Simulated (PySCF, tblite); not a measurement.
# C3H7FGeSe: geometry, infrared bands and NMR shifts

Wanted: the infrared bands and NMR shifts of C3H7FGeSe (`C=[C](C)[Ge@@H]([F])[SeH]`), by calculation.

The runs use tblite 0.8.0 and PySCF 2.14.0, with density-fitted response routines of our own; the level of theory stands in each step. All values are computed, except where a source is named. Atoms are numbered from 0 throughout.

**1. The molecule as given**

13 atoms, charge 0, multiplicity 1; geometry from: force field or distance geometry start.

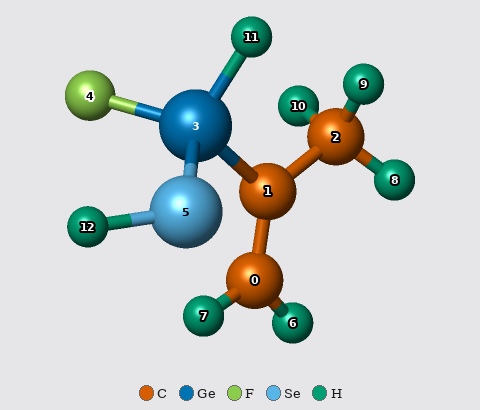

The starting geometry (carbon orange, germanium blue, fluorine green, selenium blue, hydrogen teal), atoms numbered.

**2. Optimising the geometry with GFN2-xTB**

Job settings and geometry (Å):

```
{"job": {"kind": "relax", "xc": "GFN2-xTB", "basis": "xTB"}, "charge": 0, "multiplicity": 1}
C     -0.525800     1.343200    -0.745600
C     -0.564700     0.161200    -0.169000
C     -1.803900    -0.534000     0.263800
Ge     1.094200    -0.752600     0.173200
F      1.615500    -1.614000    -1.238500
Se     2.667500     0.771300     1.004300
H     -1.419200     1.931900    -0.976200
H      0.433100     1.797400    -1.022900
H     -2.607500     0.193900     0.497000
H     -1.570100    -1.067100     1.203200
H     -2.103200    -1.232300    -0.572100
H      0.794000    -1.766500     1.331500
H      3.985800     0.768100     0.233600
```

Started as:

```
OMP_NUM_THREADS=1 python probes_run.py task.json out
```

The driver reads the jobs from task.json and runs them one after another.

Standard output:

```text
step      E/eV     max force
  0    -540.06855    1.263
  1    -540.16461    0.819
  2    -540.23646    0.892
  3    -540.25921    0.448
  4    -540.28673    0.607
  5    -540.32177    0.565
  6    -540.33948    0.460
  7    -540.35867    0.367
  8    -540.37402    0.424
  9    -540.39086    0.374
 10    -540.40484    0.299
 11    -540.41634    0.280
 12    -540.42432    0.250
 13    -540.43119    0.210
 14    -540.43822    0.241
 15    -540.44483    0.254
 16    -540.45035    0.252
 17    -540.45500    0.190
 18    -540.45930    0.181
 19    -540.46347    0.161
 20    -540.46651    0.141
 21    -540.46830    0.109
 22    -540.46965    0.105
 23    -540.47100    0.124
 24    -540.47219    0.108
 25    -540.47305    0.072
 26    -540.47376    0.087
 27    -540.47457    0.112
 28    -540.47549    0.109
 29    -540.47620    0.073
 30    -540.47663    0.042
 31    -540.47696    0.045
 32    -540.47734    0.064
 33    -540.47776    0.073
 34    -540.47817    0.065
 35    -540.47859    0.060
 36    -540.47911    0.075
 37    -540.47975    0.081
 38    -540.48043    0.084
 39    -540.48102    0.063
 40    -540.48151    0.057
 41    -540.48197    0.054
 42    -540.48238    0.067
 43    -540.48276    0.064
 44    -540.48320    0.058
 45    -540.48373    0.072
 46    -540.48434    0.068
 47    -540.48495    0.059
 48    -540.48556    0.060
 49    -540.48624    0.062
 50    -540.48692    0.068
 51    -540.48749    0.054
 52    -540.48793    0.057
 53    -540.48841    0.060
 54    -540.48915    0.092
 55    -540.49061    0.111
 56    -540.49209    0.092
 57    -540.49335    0.102
 58    -540.49410    0.094
 59    -540.49502    0.119
 60    -540.49596    0.100
 61    -540.49793    0.083
 62    -540.49853    0.083
 63    -540.49959    0.068
 64    -540.50058    0.074
 65    -540.50105    0.089
 66    -540.50162    0.073
 67    -540.50197    0.050
 68    -540.50216    0.029
 69    -540.50225    0.038
 70    -540.50236    0.031
 71    -540.50252    0.030
 72    -540.50261    0.040
 73    -540.50272    0.038
 74    -540.50284    0.034
 75    -540.50305    0.036
 76    -540.50336    0.037
 77    -540.50371    0.042
 78    -540.50400    0.043
 79    -540.50428    0.045
 80    -540.50459    0.049
 81    -540.50489    0.050
 82    -540.50510    0.042
 83    -540.50522    0.028
 84    -540.50534    0.034
 85    -540.50549    0.036
 86    -540.50568    0.040
 87    -540.50587    0.033
 88    -540.50603    0.031
 89    -540.50617    0.033
 90    -540.50630    0.036
 91    -540.50643    0.030
 92    -540.50651    0.020
 93    -540.50655    0.014
 94    -540.50659    0.018
 95    -540.50663    0.021
 96    -540.50670    0.025
 97    -540.50683    0.032
 98    -540.50703    0.035
 99    -540.50732    0.042
100    -540.50762    0.043
101    -540.50789    0.030
102    -540.50807    0.028
103    -540.50817    0.037
104    -540.50827    0.027
105    -540.50840    0.026
106    -540.50902    0.043
107    -540.50971    0.090
108    -540.51106    0.130
109    -540.51240    0.145
110    -540.50772    0.303
111    -540.51413    0.076
112    -540.51479    0.086
113    -540.51550    0.092
114    -540.51581    0.039
115    -540.51601    0.024
116    -540.51624    0.035
117    -540.51637    0.028
118    -540.51651    0.024
119    -540.51664    0.016
120    -540.51669    0.016
121    -540.51675    0.021
122    -540.51680    0.017
123    -540.51685    0.014
124    -540.51687    0.008
```

Relaxation path: (not every step is listed)

| step | energy from step 0 (eV) | largest force (eV/Å) |
| --- | --- | --- |
| 0 | 0.0000 | 1.2628 |
| 1 | -0.0961 | 0.8187 |
| 2 | -0.1679 | 0.8924 |
| 3 | -0.1907 | 0.4476 |
| 4 | -0.2182 | 0.6066 |
| 5 | -0.2532 | 0.5652 |
| 6 | -0.2709 | 0.4597 |
| 7 | -0.2901 | 0.3669 |
| 8 | -0.3055 | 0.4243 |
| 19 | -0.3949 | 0.1606 |
| 30 | -0.4081 | 0.0425 |
| 41 | -0.4134 | 0.0539 |
| 52 | -0.4194 | 0.0572 |
| 63 | -0.4310 | 0.0683 |
| 74 | -0.4343 | 0.0336 |
| 85 | -0.4369 | 0.0364 |
| 96 | -0.4382 | 0.0250 |
| 107 | -0.4412 | 0.0896 |
| 118 | -0.4480 | 0.0237 |
| 119 | -0.4481 | 0.0156 |
| 120 | -0.4481 | 0.0157 |
| 121 | -0.4482 | 0.0209 |
| 122 | -0.4483 | 0.0171 |
| 123 | -0.4483 | 0.0145 |
| 124 | -0.4483 | 0.0085 |

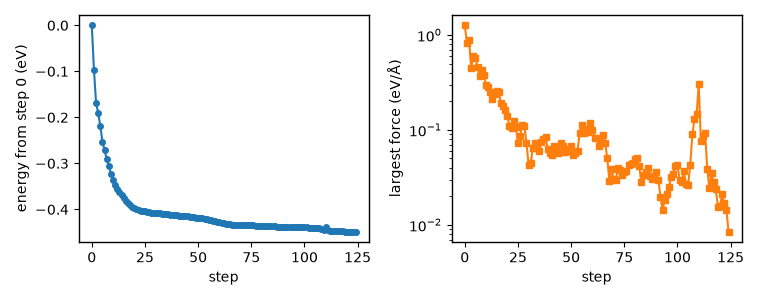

Energy and force, step by step.

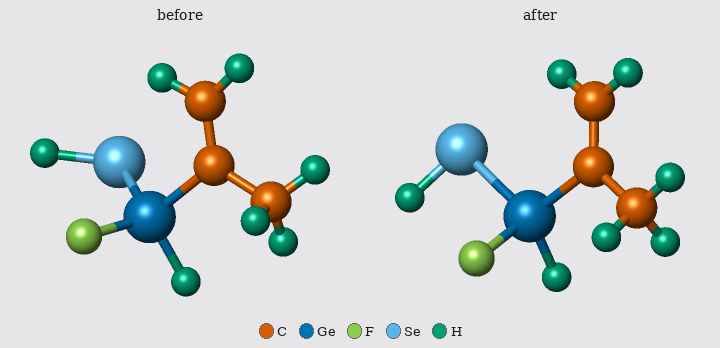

The geometry before (left) and after (right).

Distances of close pairs at the start and the end, largest changes first:

| bond | before (Å) | after (Å) | change (Å) |
| --- | --- | --- | --- |
| Se5–H12 | 1.527 | 1.437 | -0.090 |
| C1–Ge3 | 1.925 | 1.987 | +0.062 |
| Ge3–F4 | 1.734 | 1.784 | +0.050 |
| C2–H10 | 1.130 | 1.090 | -0.039 |
| Ge3–H11 | 1.568 | 1.533 | -0.035 |
| C2–H8 | 1.109 | 1.088 | -0.021 |
| C0–H7 | 1.097 | 1.081 | -0.015 |
| C0–H6 | 1.094 | 1.080 | -0.015 |

The final coordinates are the input of the step that follows.

**3. Vibrational analysis with GFN2-xTB**

Job settings and geometry (Å):

```
{"job": {"kind": "ir", "xc": "GFN2-xTB", "basis": "xTB"}, "charge": 0, "multiplicity": 1}
C     -0.653550     1.568577    -0.430882
C     -0.602082     0.300131    -0.062150
C     -1.781171    -0.610316     0.013497
Ge     1.144329    -0.519458     0.412060
F      1.424043    -1.810404    -0.787201
Se     2.975316     0.940521     0.258061
H     -1.578857     2.051663    -0.707524
H      0.234762     2.183424    -0.473377
H     -2.697730    -0.091168    -0.260171
H     -1.882838    -1.009263     1.023809
H     -1.632366    -1.455362    -0.659392
H      1.156430    -1.410942     1.659691
H      3.889327    -0.136916    -0.004148
```

Standard output:

```text
mode    cm-1     km/mol
  1      31.2      0.06
  2      59.9      4.52
  3     100.1     10.74
  4     114.8     11.46
  5     140.1     17.04
  6     146.4      1.43
  7     215.2      3.47
  8     276.5     26.55
  9     315.7     16.17
 10     375.2     25.36
 11     434.8    144.18
 12     512.6      9.12
 13     563.5    115.91
 14     577.4    219.98
 15     626.7     63.02
 16     683.8      9.08
 17     904.2     27.65
 18     948.4      3.97
 19    1001.7     12.08
 20    1035.8      1.05
 21    1165.8     16.79
 22    1389.4      8.00
 23    1408.0      2.82
 24    1459.7      9.99
 25    1468.1      6.51
 26    1687.2     18.55
 27    1731.1    459.74
 28    2074.2    250.09
 29    2982.9     18.57
 30    3000.0      6.79
 31    3021.2     33.27
 32    3048.2     18.37
 33    3078.7     54.53
```

Which atoms move in the most intense modes:

| cm⁻¹ | km/mol | atoms |
| --- | --- | --- |
| 435 | 144.2 | F4 74 %, Ge3 21 % |
| 564 | 115.9 | H12 62 %, H11 31 % |
| 577 | 220.0 | H11 60 %, H12 31 % |
| 627 | 63.0 | H11 81 % |
| 1731 | 459.7 | H11 97 % |
| 2074 | 250.1 | H12 99 % |
| 3021 | 33.3 | H8 93 % |
| 3079 | 54.5 | H6 76 %, H7 15 % |

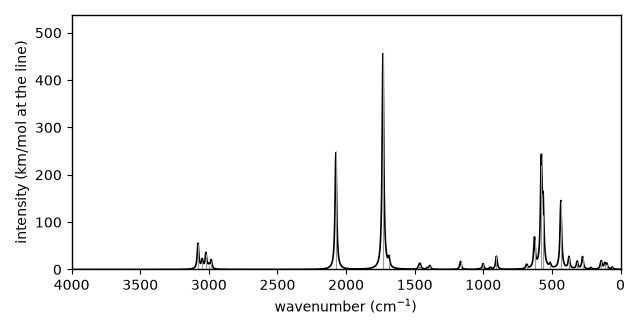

The infrared spectrum from these modes, unscaled. Lines are broadened to a width of 14 cm⁻¹ (Lorentzian).

**4. Nuclear shieldings: PBE0/pcSseg-1**

Same as in step 3 but for these lines:

```diff
@@ -1,2 +1,2 @@
-{"job": {"kind": "ir", "xc": "GFN2-xTB", "basis": "xTB"}, "charge": 0, "multiplicity": 1}
+{"job": {"kind": "nmr", "xc": "PBE0", "basis": "pcSseg-1"}, "charge": 0, "multiplicity": 1}
 C     -0.653550     1.568577    -0.430882
```

Method: GIAO PBE0/pcSseg-1 NMR shielding, non-relativistic, gas phase.

Standard output:

```text
coarse grid: 52896 points
cycle   1  E = -4695.5464973494  dE = -1.213e+00  |g| = 1.271e+00  |ddm| = 3.482e+00
cycle   2  E = -4695.3425327563  dE =  2.040e-01  |g| = 1.611e+00  |ddm| = 1.634e+00
cycle   3  E = -4695.6721602063  dE = -3.296e-01  |g| = 3.392e-01  |ddm| = 1.220e+00
cycle   4  E = -4695.6883450057  dE = -1.618e-02  |g| = 9.220e-02  |ddm| = 2.448e-01
cycle   5  E = -4695.6894330192  dE = -1.088e-03  |g| = 2.149e-02  |ddm| = 7.627e-02
cycle   6  E = -4695.6895043133  dE = -7.129e-05  |g| = 5.538e-03  |ddm| = 2.010e-02
cycle   7  E = -4695.6895094059  dE = -5.093e-06  |g| = 2.622e-03  |ddm| = 5.931e-03
final grid: 108944 points
cycle   8  E = -4695.6894548913  dE =  3.663e-06  |g| = 4.675e-03  |ddm| = 5.812e-03
cycle   9  E = -4695.6894421243  dE =  1.277e-05  |g| = 8.481e-03  |ddm| = 1.029e-02
cycle  10  E = -4695.6894603296  dE = -1.821e-05  |g| = 2.456e-04  |ddm| = 6.720e-03
cycle  11  E = -4695.6894603414  dE = -1.174e-08  |g| = 4.374e-05  |ddm| = 2.119e-04
cycle  12  E = -4695.6894603416  dE = -2.701e-10  |g| = 1.206e-05  |ddm| = 4.172e-05
converged SCF energy = -4695.6894603416

GIAO shielding tensors (ppm)
atom      isotropic    diamagn.    paramagn.     s11        s22        s33       span
  0 C       52.937     253.680    -200.743    -59.206     66.702    151.315    210.521
  1 C       31.310     266.000    -234.689    -70.642     13.506    151.067    221.709
  2 C      161.698     246.211     -84.514    147.354    150.792    186.947     39.593
  3 Ge    1226.730    2753.985   -1527.255   1131.248   1261.900   1287.041    155.793
  4 F      353.367     477.377    -124.010    324.670    342.285    393.145     68.475
  5 Se    2140.128    3000.696    -860.568   1862.146   2081.051   2477.187    615.041
  6 H       25.489      30.744      -5.255     23.053     24.479     28.935      5.883
  7 H       25.921      31.787      -5.866     22.187     24.143     31.433      9.246
  8 H       29.520      29.387       0.133     25.422     27.684     35.454     10.032
  9 H       29.510      29.114       0.395     24.906     28.458     35.164     10.258
 10 H       29.129      29.195      -0.066     24.191     28.895     34.301     10.110
 11 H       24.953      27.693      -2.740     18.328     20.240     36.291     17.963
 12 H       30.859      29.188       1.671     20.398     25.772     46.406     26.008
```

Run time: 54 s. Hardware: 1 thread of Arm Neoverse N1, shared host; peak memory 0.99 GiB.

The references, computed at this level on geometries of the same kind, shield at (ppm): ¹H TMS 31.72, ¹³C TMS 186.9, ¹⁹F CFCl3 170.9, ⁷⁷Se Me2Se 1758, ⁷³Ge GeMe4 1331. Their shielding less the atom's gives the shift. The references are single molecules in the gas phase, so shifts against H2O, NH3, PH3, H3PO4 or CFCl3 are not on the usual liquid scales and can be off by tens of ppm. Atoms listed in one row are averaged.

| atoms | environment | σ (ppm) | δ (ppm) |
| --- | --- | --- | --- |
| C1 | fully substituted alkene carbon | 31.3 | 155.6 |
| C0 | terminal =CH2 carbon | 52.9 | 134.0 |
| C2 | allylic methyl carbon | 161.7 | 25.2 |
| H11 | hydrogen on a germanium bonded to C, F, Se | 24.95 | 6.76 |
| H6 | hydrogen on a terminal =CH2 carbon | 25.49 | 6.23 |
| H7 | hydrogen on a terminal =CH2 carbon | 25.92 | 5.80 |
| H8, H9, H10 | hydrogen on an allylic methyl carbon | 29.39 | 2.33 |
| H12 | hydrogen on a selenium bonded to Ge | 30.86 | 0.86 |
| Ge3 | germanium bonded to C, F, Se, H | 1227 | 104 |
| F4 | fluorine bonded to Ge | 353.4 | -182.4 |
| Se5 | selenium bonded to Ge, H | 2140 | -382 |

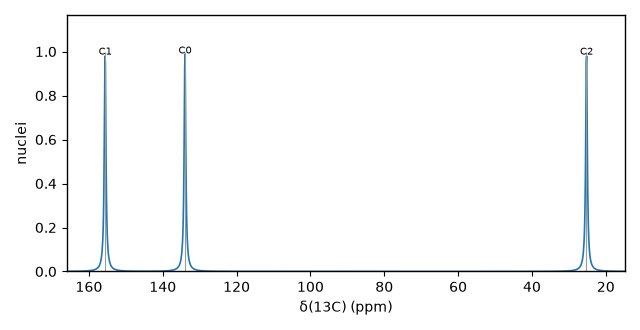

¹³C lines at the computed shifts, without couplings. Lines are broadened to a width of 0.52 ppm (Lorentzian).

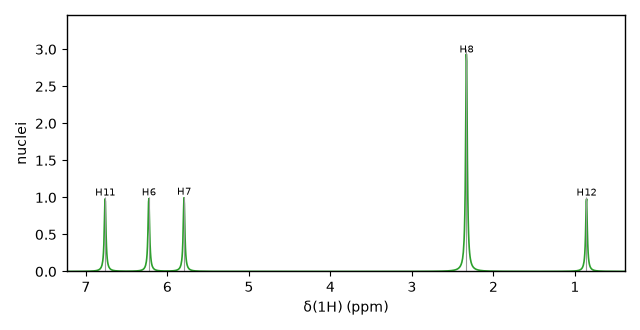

¹H lines at the computed shifts, without couplings. Lines are broadened to a width of 0.02 ppm (Lorentzian).

The run also stored atomic charges by several schemes (e):

| atoms | Mulliken | IAO | Hirshfeld | ESP fit |
| --- | --- | --- | --- | --- |
| C0 | -0.04 | -0.29 | -0.10 | -0.66 |
| C1 | -0.69 | -0.20 | -0.06 | 0.39 |
| C2 | -0.17 | -0.42 | -0.12 | -0.57 |
| Ge3 | 1.00 | 0.92 | 0.41 | 0.14 |
| F4 | -0.50 | -0.54 | -0.28 | -0.30 |
| Se5 | -0.37 | -0.21 | -0.08 | -0.26 |

Hirshfeld charges:

C0 -0.10; C1 -0.06; C2 -0.12; Ge3 0.41; F4 -0.28; Se5 -0.08; H6 0.05; H7 0.04; H8 0.05; H9 0.05; H10 0.05; H11 -0.06; H12 0.04

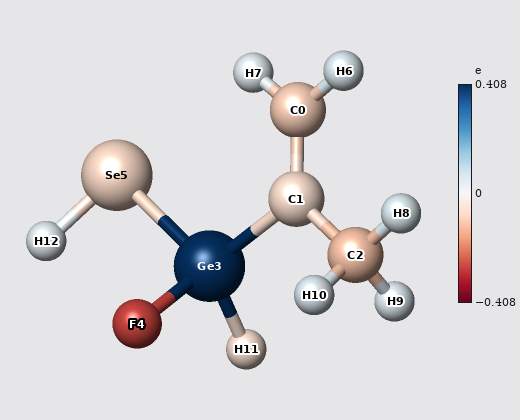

Hirshfeld charges, as colours on the atoms.

Mayer bond orders: C0–C1 1.95, C1–C2 1.05, C1–Ge3 0.83, Ge3–F4 0.79, Ge3–Se5 0.98.

**5. Outcome**

| quantity | value |
| --- | --- |
| strongest single infrared mode (GFN2-xTB) | 1731 cm⁻¹, 460 km/mol |
| zero-point energy (GFN2-xTB) | 52.3 kcal/mol |
| ¹³C shifts against TMS (PBE0/pcSseg-1) | 155.6, 134.0, 25.2 ppm |
| ¹H shifts against TMS (PBE0/pcSseg-1, means over atoms taken as alike) | 6.76, 6.23, 5.80, 2.33, 0.86 ppm |
| ⁷³Ge shifts against GeMe4 (PBE0/pcSseg-1) | 104 ppm |
| ¹⁹F shifts against CFCl3 (PBE0/pcSseg-1) | -182.4 ppm |
| ⁷⁷Se shifts against Me2Se (PBE0/pcSseg-1) | -382 ppm |

What this shows: Over 124 steps the energy fell by 0.448 eV; of the close pairs, Se5–H12 changed most, 1.527 to 1.437 Å. No mode is imaginary among the 33: a minimum at this level. The strongest single mode, at 1731 cm⁻¹, moves mainly H11. GFN2-xTB is a fitted tight-binding method: band positions and strengths are rough. Its intensities can rank the bands wrongly. C1 (fully substituted alkene carbon) lies farthest downfield among carbon, at 155.6 ppm; an sp2 carbon of a C=C bond. At PBE0/pcSseg-1: Shielding is most anisotropic at Se5 (span 615 ppm, paramagnetic term -861 ppm). Spin-orbit coupling is left out, which matters for shieldings and couplings at and beside the heavy atoms.
